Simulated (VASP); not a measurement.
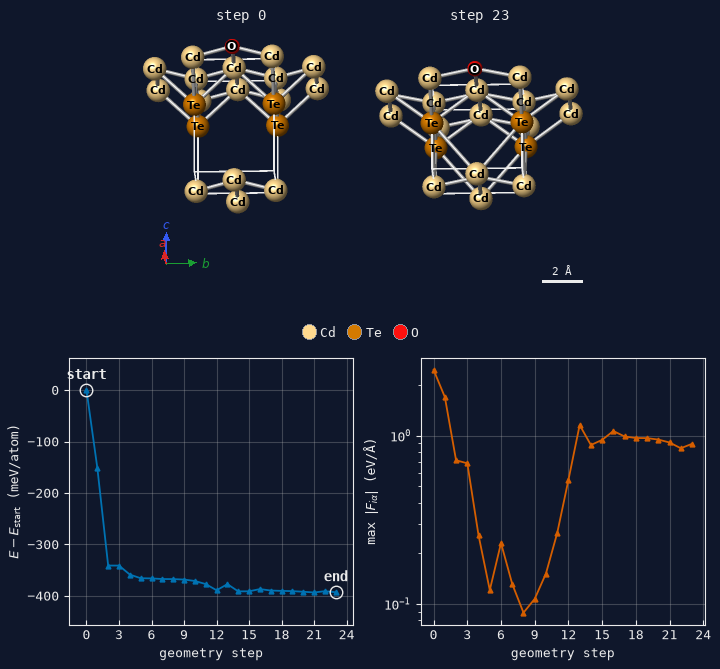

First and last geometry of a relaxation of a crystal of Cd2TeO (a generated structure, set up in P4mm), with the history of the run. Style: ball-and-stick. Shown: the cell of the calculation, from a free direction.

The run lets cell and atoms move.

The calculation used Kohn-Sham DFT of a periodic cell, PBE, VASP PAW PBE potentials, recommended in VASP.

Input file:
```
SYSTEM = Cd2TeO
PREC = Normal
ENCUT = 520
EDIFF = 1E-4
ISMEAR = 0
SIGMA = 0.15
LREAL = .FALSE.
LASPH = .TRUE.
NELM = 60
ALGO = Fast
ISIF = 3
LWAVE = .FALSE.
LCHARG = .FALSE.
GGA = PE
IBRION = 2
NSW = 24
EDIFFG = -0.08
```

Command:
```bash
cat potpaw_PBE.64/Cd/POTCAR potpaw_PBE.64/Te/POTCAR potpaw_PBE.64/O/POTCAR > POTCAR
mpirun -np 1 vasp_std > vasp.out
```

Read the history and describe the run.

Answer. The relaxation stopped without meeting its thresholds, so the last structure isn't shown to be converged. After 23 geometry steps the energy has fallen by 393 meV per atom. Largest force component: 2.5 eV/Å at the start, 0.89 eV/Å at the end. The pressure goes from 19.19 to 1.58 GPa. The largest move relative to the cell is that of the Te atom, 0.23 Å along −c. By element the largest moves are Te 0.23 Å, O 0.13 Å, Cd 0.05 Å. Cell: a = b 4.027 → 4.557 Å (+13.2 %), c 5.898 → 4.402 Å (−25.4 %). Volume −4.4 %. Some distances before and after: Cd–Te 4.463 → 3.530 Å, Cd–Cd 2.848 → 3.222 Å, Cd–O 2.085 → 2.328 Å, Cd–Te 2.779 → 2.847 Å. Among the angles between lasting bonds that change: Te–Cd–Te 92.9° → 106.3°, Cd–Te–Cd 92.9° → 106.3°, Cd–Te–Cd 61.6° → 68.9°. The space group stays P4mm (No. 99).

Timing: the PBE cell relaxation behind this (4 atoms in its input) lasted 87 s of wall time on one MPI rank of Intel Xeon 6975P-C (Granite Rapids). The host was shared with other jobs.
